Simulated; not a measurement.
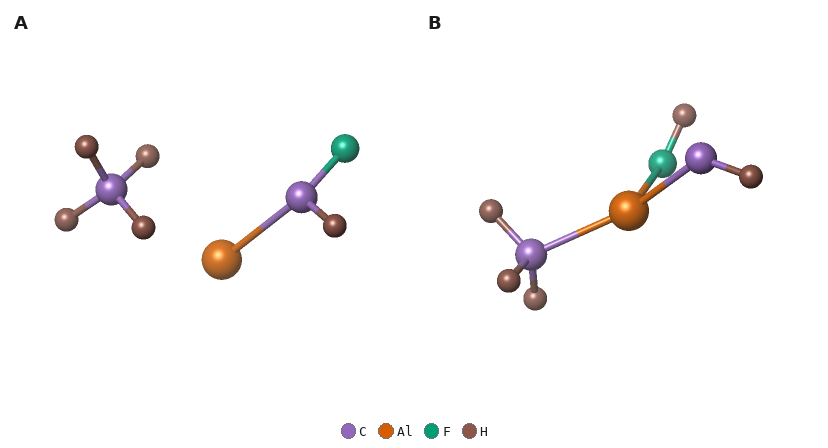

2 stationary structures of one formula. The species has charge +1 and is a spin singlet. Geometries: PBE0-D4/def2-TZVP. Electronic energies: RHF-CCSD(T) (frozen core)/def2-TZVPP, without zero-point energy. No frequency run is at hand to confirm each as a minimum. Each is one conformer, not always the lowest.

Question: Rank them by energy, lowest first.

Answer: A is lowest; B lies 46.0 kJ/mol above it.

Give E(B) − E(A) in kJ/mol at these levels too: B3LYP-D4/def2-TZVPP; RHF-CCSD(T) (frozen core)/def2-TZVPP; ωB97M-V/def2-TZVPP; PBE0-D4/def2-TZVP; PBE-D4/def2-TZVPP; PBE0-D4/def2-TZVPP; r2SCAN-D4/def2-TZVPP.

```csv
level,E(B) − E(A) (kJ/mol)
B3LYP-D4/def2-TZVPP,+76.9
RHF-CCSD(T) (frozen core)/def2-TZVPP,+46.0
ωB97M-V/def2-TZVPP,+59.5
PBE0-D4/def2-TZVP,+81.9
PBE-D4/def2-TZVPP,+109.1
PBE0-D4/def2-TZVPP,+77.8
r2SCAN-D4/def2-TZVPP,+73.8
```

Time and hardware: 14 timed runs behind this (inputs of 9 atoms) needed 2.7 to 91 s of wall time each (median 5.6 s), on 2 threads of Arm Neoverse V2. The hosts were shared with other jobs. The program was a development build.
